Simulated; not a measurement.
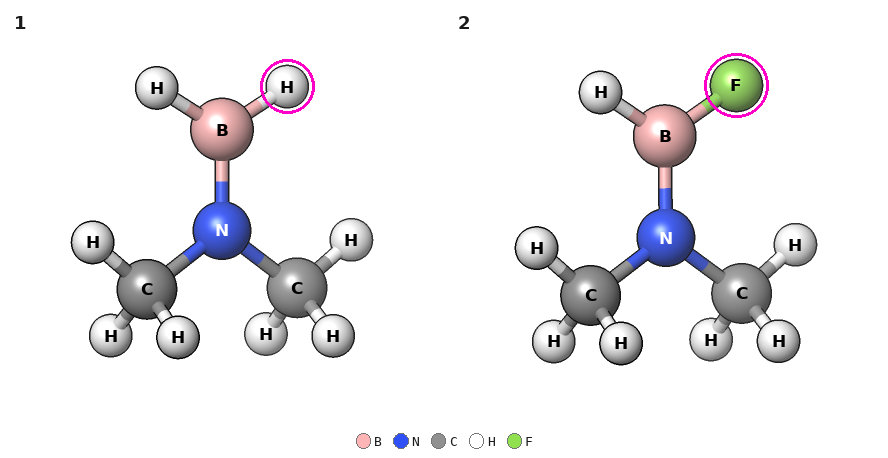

2 molecules with one skeleton, seen from the same side and at one scale; the atom that differs is circled. Each species is neutral and a spin singlet. Computed geometries: PBE0-D4/def2-TZVP optimisations, one conformation each. Properties computed with an electronic-structure code.

One atom differs, called X below: H in panel 1, F in panel 2. Their formulas are C2H8BN (`BN(C)C`), C2H7BFN (`CN(C)BF`).

Question: In which is the dipole moment larger (PBE-D4/def2-TZVPP)?

Answer: In panel 2 (X = F).

Question: In which is the HOMO energy (Kohn–Sham orbital) higher (PBE-D4/def2-TZVPP)?

Answer: In panel 2 (X = F).

Give the values. With PBE0-D4/def2-TZVP: length of X–B (Å), angle X–B–H (°). With PBE-D4/def2-TZVPP: dipole moment (D), HOMO energy (Kohn–Sham orbital) (eV), HOMO–LUMO gap (eV).

```
                            quantity  1 (H)  2 (F)   2 − 1
                   length of X–B (Å)  1.198  1.341  +0.143
                     angle X–B–H (°)  122.1  118.7    −3.4
                   dipole moment (D)   2.11   2.36   +0.25
HOMO energy (Kohn–Sham orbital) (eV)  −6.22  −6.02   +0.20
                  HOMO–LUMO gap (eV)   5.46   5.88   +0.42
```

Wall times with 12 atoms in the input: PBE-D4/def2-TZVPP single point (2 runs), 1.5 to 6.5 s each; PBE0-D4/def2-TZVP relaxation (2 runs), 10 to 36 s each. They ran on 2 to 4 threads of Intel Xeon 6975P-C (where recorded). This isn't a like-for-like benchmark. Some hosts were shared, and the program was a development build.
